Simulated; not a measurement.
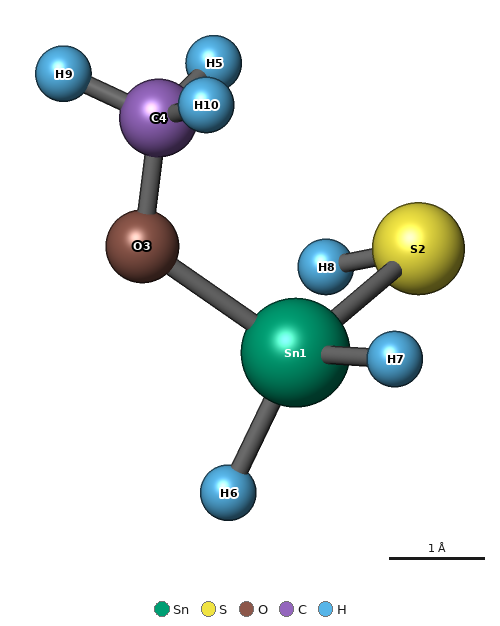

Figure 1. The input geometry (ball-and-stick view, seen at a tilt; atoms are numbered from 1 in the order of the input). Sticks mark near contacts. Bond lengths as drawn: C–H 1.11 to 1.12 Å, C–O 1.41 Å, H–S 1.36 Å, H–Sn 1.72 to 1.73 Å, O–Sn 2.01 Å and S–Sn 2.44 Å.

# Nudged elastic band of CH6OSSn (part 1 of 2)

- system: CH6OSSn
- method: RKS PBE-D4/def2-SVP

The run did not end well. It belongs to a series of runs on one base structure; here: band between the two ends.

**The input**
```yaml
crystal:
  periodic: [false, false, false]
  atoms:
    - { symbol: Sn, position_ang: [0.042878, -0.799946, 1.123646] }
    - { symbol: S, position_ang: [1.649099, 0.947092, 1.711015] }
    - { symbol: O, position_ang: [-0.306587, -0.715835, -0.858497] }
    - { symbol: C, position_ang: [-0.735856, 0.501286, -1.434664] }
    - { symbol: H, position_ang: [-0.050152, 1.355689, -1.216444] }
    - { symbol: H, position_ang: [0.672409, -2.391418, 1.307915] }
    - { symbol: H, position_ang: [-1.394698, -0.419106, 2.00864] }
    - { symbol: H, position_ang: [2.650658, 0.346203, 1.006914] }
    - { symbol: H, position_ang: [-0.765565, 0.37175, -2.539367] }
    - { symbol: H, position_ang: [-1.762287, 0.804184, -1.109257] }
basis:
  gaussian: { orbitals: def2-SVP }
hamiltonian:
  xc: pbe
  dispersion: d4
neb:
  order_check: false
  images: 5
  f_tol: 0.05
  max_iterations: 60
  optimiser: lbfgs
  climbing: true
  final_atoms:
    - { symbol: Sn, position_ang: [0.78366623, -1.83693026, 0.68099948] }
    - { symbol: S, position_ang: [1.94797442, 0.87251782, 1.12393602] }
    - { symbol: O, position_ang: [-0.18785359, -1.0105257, -0.92824133] }
    - { symbol: C, position_ang: [-1.17125749, -0.02680518, -0.82790773] }
    - { symbol: H, position_ang: [0.81507628, 1.3883827, 0.56369906] }
    - { symbol: H, position_ang: [-0.39969509, -1.15378157, 1.89592273] }
    - { symbol: H, position_ang: [-1.83110943, -0.13087365, 0.07039845] }
    - { symbol: H, position_ang: [2.61148383, 0.91986492, -0.06542832] }
    - { symbol: H, position_ang: [-0.74132599, 1.01479221, -0.78184704] }
    - { symbol: H, position_ang: [-1.82706019, -0.03674228, -1.73163033] }
  initial_path:
    images:
      - { positions_ang: [[0.042878, -0.799946, 1.123646], [1.649099, 0.947092, 1.711015], [-0.306587, -0.715835, -0.858497], [-0.735856, 0.501286, -1.434664], [-0.050152, 1.355689, -1.216444], [0.672409, -2.391418, 1.307915], [-1.394698, -0.419106, 2.00864], [2.650658, 0.346203, 1.006914], [-0.765565, 0.37175, -2.539367], [-1.762287, 0.804184, -1.109257]] }
      - { positions_ang: [[0.02501679, -0.90952698, 1.03288982], [1.60955172, 1.05297789, 1.47723519], [-0.29474962, -0.78261539, -0.9495654], [-0.68601822, 0.4591611, -1.3177785], [0.0233058, 1.26335656, -0.86168867], [0.50617299, -2.52395163, 1.52234062], [-1.4333339, -0.37570331, 1.81258825], [2.55953934, 0.53700572, 0.68655126], [-0.58614711, 0.54522659, -2.35269242], [-1.72343879, 0.73396845, -1.04997915]] }
      - { positions_ang: [[0.00715558, -1.01910795, 0.94213364], [1.57000444, 1.15886377, 1.24345538], [-0.28291223, -0.84939578, -1.0406338], [-0.63618044, 0.4170362, -1.200893], [0.09676359, 1.17102411, -0.50693334], [0.33993697, -2.65648525, 1.73676624], [-1.47196981, -0.33230061, 1.61653649], [2.46842069, 0.72780845, 0.36618852], [-0.40672922, 0.71870317, -2.16601784], [-1.68459058, 0.6637529, -0.9907013]] }
      - { positions_ang: [[-0.01070563, -1.12868893, 0.85137746], [1.53045716, 1.26474966, 1.00967557], [-0.27107485, -0.91617617, -1.1317022], [-0.58634265, 0.3749113, -1.0840075], [0.17022139, 1.07869167, -0.152178], [0.17370096, -2.78901888, 1.95119187], [-1.51060571, -0.28889792, 1.42048474], [2.37730203, 0.91861117, 0.04582578], [-0.22731133, 0.89217976, -1.97934326], [-1.64574237, 0.59353734, -0.93142345]] }
      - { positions_ang: [[0.25408499, -1.36476937, 0.7945848], [1.66962958, 1.13400571, 1.04776239], [-0.24333443, -0.94762602, -1.06388191], [-0.78131427, 0.24100581, -0.99864091], [0.38517302, 1.18192201, 0.08644768], [-0.01743106, -2.24393978, 1.93276882], [-1.61744028, -0.23622317, 0.97045598], [2.45536263, 0.91902909, 0.00874108], [-0.39864955, 0.93305058, -1.58017785], [-1.70618165, 0.38344413, -1.19815907]] }
      - { positions_ang: [[0.51887561, -1.60084982, 0.73779214], [1.808802, 1.00326176, 1.0858492], [-0.21559401, -0.97907586, -0.99606162], [-0.97628588, 0.10710032, -0.91327432], [0.60012465, 1.28515236, 0.32507337], [-0.20856307, -1.69886068, 1.91434578], [-1.72427486, -0.18354841, 0.52042721], [2.53342323, 0.91944701, -0.02834362], [-0.56998777, 0.97392139, -1.18101245], [-1.76662092, 0.17335092, -1.4648947]] }
      - { positions_ang: [[0.78366623, -1.83693026, 0.68099948], [1.94797442, 0.87251782, 1.12393602], [-0.18785359, -1.0105257, -0.92824133], [-1.17125749, -0.02680518, -0.82790773], [0.81507628, 1.3883827, 0.56369906], [-0.39969509, -1.15378157, 1.89592273], [-1.83110943, -0.13087365, 0.07039845], [2.61148383, 0.91986492, -0.06542832], [-0.74132599, 1.01479221, -0.78184704], [-1.82706019, -0.03674228, -1.73163033]] }
```

Machine: 2 threads of Intel Xeon @ 2.90GHz (Ice Lake), 16 GiB of memory available, shared host.

Run as:
```bash
dft run input.yaml --threads 2 --pin off --max-ram 3072MiB --backend cpu --events-out ev --progress --plain --runs-dir out
```

**Log**
```
Engine: dft, x86_64-unknown-linux-gnu
Functional definition: PBE
  parameter kappa = 0.804
  parameter beta = 0.06672455060314922
  exchange = pbe_x(kappa = kappa, mu = beta*pi^2/3)
  correlation = pbe_c(beta = beta)
1145 factors; their error is unknown
mean field evaluation 1: about -19827.0055 eV, gradient 5.7e1 eV
mean field evaluation 2: about -19730.4624 eV, gradient 1.9e2 eV
mean field evaluation 4: about -19833.5998 eV, gradient 1.8e1 eV
mean field evaluation 8: about -19834.3777 eV, gradient 1.1e-1 eV
mean field evaluation 16: about -19834.3395 eV, gradient 3.0e-4 eV
mean field -19834.33954620 eV, -728.8985341245 hartree, gradient 1.7e-5 eV, S^2 0.000000; 0 other end points of the search recorded, 0 dependent functions left out
the calculation of the forces begins
reference -19834.33958643 eV, -728.8985356030 hartree; 29, 29 occupied and 73, 73 virtual orbitals, 1145 factors
1145 factors; their error is unknown
mean field evaluation 32: about -19834.1066 eV, gradient 8.5e-3 eV
mean field -19834.10657323 eV, -728.8899725261 hartree, gradient 2.3e-5 eV, S^2 0.000000; 0 other end points of the search recorded, 0 dependent functions left out
[... from here on the field's lines of each further geometry are left out, up to the last ...]
NEB iter   1: max|band force component| = 8.630e0 eV/Å  barrier→ = 7.1193 eV  barrier← = 6.9141 eV  Δτ_max = 0.1501 Å  (237 SCF iters)
NEB iter   2: max|band force component| = 3.606e0 eV/Å  barrier→ = 5.7762 eV  barrier← = 5.5710 eV  Δτ_max = 0.0756 Å  (169 SCF iters)
NEB iter   3: max|band force component| = 2.178e0 eV/Å  barrier→ = 5.0861 eV  barrier← = 4.8809 eV  Δτ_max = 0.1282 Å  (160 SCF iters)
NEB iter   4: max|band force component| = 2.905e0 eV/Å  barrier→ = 4.2868 eV  barrier← = 4.0816 eV  Δτ_max = 0.0437 Å  (157 SCF iters)
NEB iter   5: max|band force component| = 2.499e0 eV/Å  barrier→ = 3.9827 eV  barrier← = 3.7775 eV  Δτ_max = 0.2000 Å  (153 SCF iters)
NEB iter   6: max|band force component| = 3.103e0 eV/Å  barrier→ = 3.1619 eV  barrier← = 2.9567 eV  Δτ_max = 0.0531 Å  (153 SCF iters)
NEB iter   7: max|band force component| = 2.611e0 eV/Å  barrier→ = 3.0320 eV  barrier← = 2.8268 eV  Δτ_max = 0.0246 Å  (151 SCF iters)
NEB iter   8: max|band force component| = 1.771e0 eV/Å  barrier→ = 2.9008 eV  barrier← = 2.6956 eV  Δτ_max = 0.0882 Å  (150 SCF iters)
NEB iter   9: max|band force component| = 1.177e0 eV/Å  barrier→ = 2.6536 eV  barrier← = 2.4484 eV  Δτ_max = 0.1596 Å  (150 SCF iters)
NEB iter  10: max|band force component| = 2.030e0 eV/Å  barrier→ = 2.4721 eV  barrier← = 2.2669 eV  Δτ_max = 0.0318 Å  (154 SCF iters)
NEB iter  11: max|band force component| = 1.400e0 eV/Å  barrier→ = 2.4359 eV  barrier← = 2.2307 eV  Δτ_max = 0.0370 Å  (151 SCF iters)
NEB iter  12: max|band force component| = 1.024e0 eV/Å  barrier→ = 2.4965 eV  barrier← = 2.2913 eV  Δτ_max = 0.0448 Å  (149 SCF iters)
NEB iter  13: max|band force component| = 1.346e0 eV/Å  barrier→ = 2.6292 eV  barrier← = 2.4240 eV  Δτ_max = 0.0195 Å  (151 SCF iters)
NEB iter  14: max|band force component| = 8.989e-1 eV/Å  barrier→ = 2.6634 eV  barrier← = 2.4581 eV  Δτ_max = 0.0234 Å  (153 SCF iters)
NEB iter  15: max|band force component| = 7.340e-1 eV/Å  barrier→ = 2.7531 eV  barrier← = 2.5479 eV  Δτ_max = 0.0515 Å  (154 SCF iters)
NEB iter  16: max|band force component| = 1.427e0 eV/Å  barrier→ = 3.0002 eV  barrier← = 2.7950 eV  Δτ_max = 0.0235 Å  (149 SCF iters)
NEB iter  17: max|band force component| = 1.125e0 eV/Å  barrier→ = 3.0067 eV  barrier← = 2.8015 eV  Δτ_max = 0.0294 Å  (152 SCF iters)
NEB iter  18: max|band force component| = 7.769e-1 eV/Å  barrier→ = 3.0749 eV  barrier← = 2.8697 eV  Δτ_max = 0.0388 Å  (152 SCF iters)
NEB iter  19: max|band force component| = 1.350e0 eV/Å  barrier→ = 3.1914 eV  barrier← = 2.9862 eV  Δτ_max = 0.0193 Å  (151 SCF iters)
NEB iter  20: max|band force component| = 9.069e-1 eV/Å  barrier→ = 3.2050 eV  barrier← = 2.9998 eV  Δτ_max = 0.0239 Å  (153 SCF iters)
NEB iter  21: max|band force component| = 8.080e-1 eV/Å  barrier→ = 3.2555 eV  barrier← = 3.0503 eV  Δτ_max = 0.0359 Å  (153 SCF iters)
NEB iter  22: max|band force component| = 1.040e0 eV/Å  barrier→ = 3.3381 eV  barrier← = 3.1329 eV  Δτ_max = 0.0160 Å  (151 SCF iters)
NEB iter  23: max|band force component| = 7.839e-1 eV/Å  barrier→ = 3.3286 eV  barrier← = 3.1234 eV  Δτ_max = 0.0312 Å  (153 SCF iters)
NEB iter  24: max|band force component| = 8.703e-1 eV/Å  barrier→ = 3.3330 eV  barrier← = 3.1278 eV  Δτ_max = 0.0151 Å  (149 SCF iters)
NEB iter  25: max|band force component| = 8.010e-1 eV/Å  barrier→ = 3.3108 eV  barrier← = 3.1056 eV  Δτ_max = 0.0309 Å  (155 SCF iters)
NEB iter  26: max|band force component| = 1.115e0 eV/Å  barrier→ = 3.2680 eV  barrier← = 3.0628 eV  Δτ_max = 0.0188 Å  (150 SCF iters)
NEB iter  27: max|band force component| = 1.046e0 eV/Å  barrier→ = 3.2170 eV  barrier← = 3.0118 eV  Δτ_max = 0.0523 Å  (152 SCF iters)
NEB iter  28: max|band force component| = 1.933e0 eV/Å  barrier→ = 3.0807 eV  barrier← = 2.8755 eV  Δτ_max = 0.0353 Å  (150 SCF iters)
NEB iter  29: max|band force component| = 1.449e0 eV/Å  barrier→ = 2.9944 eV  barrier← = 2.7892 eV  Δτ_max = 0.0209 Å  (151 SCF iters)
NEB iter  30: max|band force component| = 1.329e0 eV/Å  barrier→ = 2.9135 eV  barrier← = 2.7083 eV  Δτ_max = 0.2000 Å  (147 SCF iters)
NEB iter  31: max|band force component| = 6.655e0 eV/Å  barrier→ = 3.1908 eV  barrier← = 2.9856 eV  Δτ_max = 0.1208 Å  (151 SCF iters)
NEB iter  32: max|band force component| = 7.415e-1 eV/Å  barrier→ = 2.5114 eV  barrier← = 2.3062 eV  Δτ_max = 0.0123 Å  (148 SCF iters)
NEB iter  33: max|band force component| = 6.997e-1 eV/Å  barrier→ = 2.4884 eV  barrier← = 2.2832 eV  Δτ_max = 0.0390 Å  (146 SCF iters)
NEB iter  34: max|band force component| = 1.123e0 eV/Å  barrier→ = 2.4260 eV  barrier← = 2.2208 eV  Δτ_max = 0.0216 Å  (149 SCF iters)
NEB iter  35: max|band force component| = 1.547e0 eV/Å  barrier→ = 2.4110 eV  barrier← = 2.2058 eV  Δτ_max = 0.0282 Å  (152 SCF iters)
NEB iter  36: max|band force component| = 1.898e0 eV/Å  barrier→ = 2.3976 eV  barrier← = 2.1924 eV  Δτ_max = 0.0363 Å  (146 SCF iters)
NEB iter  37: max|band force component| = 2.454e0 eV/Å  barrier→ = 2.3848 eV  barrier← = 2.1796 eV  Δτ_max = 0.0452 Å  (131 SCF iters)
NEB iter  38: max|band force component| = 3.090e0 eV/Å  barrier→ = 2.3727 eV  barrier← = 2.1675 eV  Δτ_max = 0.0232 Å  (131 SCF iters)
NEB iter  39: max|band force component| = 3.854e-1 eV/Å  barrier→ = 2.3728 eV  barrier← = 2.1676 eV  CI = image 3  Δτ_max = 0.0061 Å  (109 SCF iters)
NEB iter  40: max|band force component| = 3.876e-1 eV/Å  barrier→ = 2.3710 eV  barrier← = 2.1658 eV  CI = image 3  Δτ_max = 0.0060 Å  (126 SCF iters)
NEB iter  41: max|band force component| = 3.840e-1 eV/Å  barrier→ = 2.3695 eV  barrier← = 2.1643 eV  CI = image 3  Δτ_max = 0.1177 Å  (125 SCF iters)
NEB iter  42: max|band force component| = 1.059e0 eV/Å  barrier→ = 2.3570 eV  barrier← = 2.1518 eV  CI = image 3  Δτ_max = 0.0217 Å  (147 SCF iters)
NEB iter  43: max|band force component| = 1.694e0 eV/Å  barrier→ = 2.3521 eV  barrier← = 2.1469 eV  CI = image 3  Δτ_max = 0.0306 Å  (137 SCF iters)
NEB iter  44: max|band force component| = 1.860e0 eV/Å  barrier→ = 2.3496 eV  barrier← = 2.1444 eV  CI = image 3  Δτ_max = 0.0379 Å  (138 SCF iters)
NEB iter  45: max|band force component| = 2.889e0 eV/Å  barrier→ = 2.3479 eV  barrier← = 2.1427 eV  CI = image 3  Δτ_max = 0.0532 Å  (137 SCF iters)
NEB iter  46: max|band force component| = 3.198e0 eV/Å  barrier→ = 2.3462 eV  barrier← = 2.1410 eV  CI = image 3  Δτ_max = 0.0631 Å  (131 SCF iters)
NEB iter  47: max|band force component| = 4.575e0 eV/Å  barrier→ = 2.3442 eV  barrier← = 2.1389 eV  CI = image 3  Δτ_max = 0.0344 Å  (136 SCF iters)
NEB iter  48: max|band force component| = 5.499e-1 eV/Å  barrier→ = 2.3435 eV  barrier← = 2.1383 eV  CI = image 3  Δτ_max = 0.0042 Å  (123 SCF iters)
NEB iter  49: max|band force component| = 4.227e-1 eV/Å  barrier→ = 2.3429 eV  barrier← = 2.1377 eV  CI = image 3  Δτ_max = 0.0316 Å  (117 SCF iters)
NEB iter  50: max|band force component| = 2.170e0 eV/Å  barrier→ = 2.3383 eV  barrier← = 2.1331 eV  CI = image 3  Δτ_max = 0.0387 Å  (138 SCF iters)
NEB iter  51: max|band force component| = 2.388e0 eV/Å  barrier→ = 2.3369 eV  barrier← = 2.1317 eV  CI = image 3  Δτ_max = 0.0473 Å  (124 SCF iters)
NEB iter  52: max|band force component| = 3.568e0 eV/Å  barrier→ = 2.3352 eV  barrier← = 2.1300 eV  CI = image 3  Δτ_max = 0.0253 Å  (123 SCF iters)
NEB iter  53: max|band force component| = 3.746e-1 eV/Å  barrier→ = 2.3353 eV  barrier← = 2.1300 eV  CI = image 3  Δτ_max = 0.0035 Å  (107 SCF iters)
NEB iter  54: max|band force component| = 3.751e-1 eV/Å  barrier→ = 2.3346 eV  barrier← = 2.1294 eV  CI = image 3  Δτ_max = 0.0079 Å  (108 SCF iters)
NEB iter  55: max|band force component| = 3.763e-1 eV/Å  barrier→ = 2.3334 eV  barrier← = 2.1281 eV  CI = image 3  Δτ_max = 0.0077 Å  (118 SCF iters)
NEB iter  56: max|band force component| = 3.769e-1 eV/Å  barrier→ = 2.3321 eV  barrier← = 2.1268 eV  CI = image 3  Δτ_max = 0.0075 Å  (117 SCF iters)
NEB iter  57: max|band force component| = 3.774e-1 eV/Å  barrier→ = 2.3308 eV  barrier← = 2.1256 eV  CI = image 3  Δτ_max = 0.0073 Å  (118 SCF iters)
NEB iter  58: max|band force component| = 3.777e-1 eV/Å  barrier→ = 2.3295 eV  barrier← = 2.1242 eV  CI = image 3  Δτ_max = 0.0071 Å  (117 SCF iters)
NEB iter  59: max|band force component| = 3.781e-1 eV/Å  barrier→ = 2.3281 eV  barrier← = 2.1229 eV  CI = image 3  Δτ_max = 0.0069 Å  (117 SCF iters)
the calculation of the forces begins
reference -19832.31462799 eV, -728.8241197529 hartree; 29, 29 occupied and 73, 73 virtual orbitals, 1145 factors
these checks for a lower state are left out or cut short: starts, cluster_reference, orbital_swaps, neighbouring_geometries, increment
1145 factors; their error is unknown
mean field -19832.78120457 eV, -728.8412661261 hartree, gradient 1.6e-5 eV, S^2 0.000000; 0 other end points of the search recorded, 0 dependent functions left out
the calculation of the forces begins
reference -19832.78124132 eV, -728.8412674764 hartree; 29, 29 occupied and 73, 73 virtual orbitals, 1145 factors
NEB iter  60: max|band force component| = 3.784e-1 eV/Å  barrier→ = 2.3268 eV  barrier← = 2.1216 eV  CI = image 3  Δτ_max = 0.0068 Å  (117 SCF iters)
```

The PBE-D4/def2-SVP path search behind this (10 atoms in its input) lasted 6.5 min of wall time on 2 threads of Intel Xeon Platinum 8375C (Ice Lake). The machine was shared with other jobs. The program was a development build.
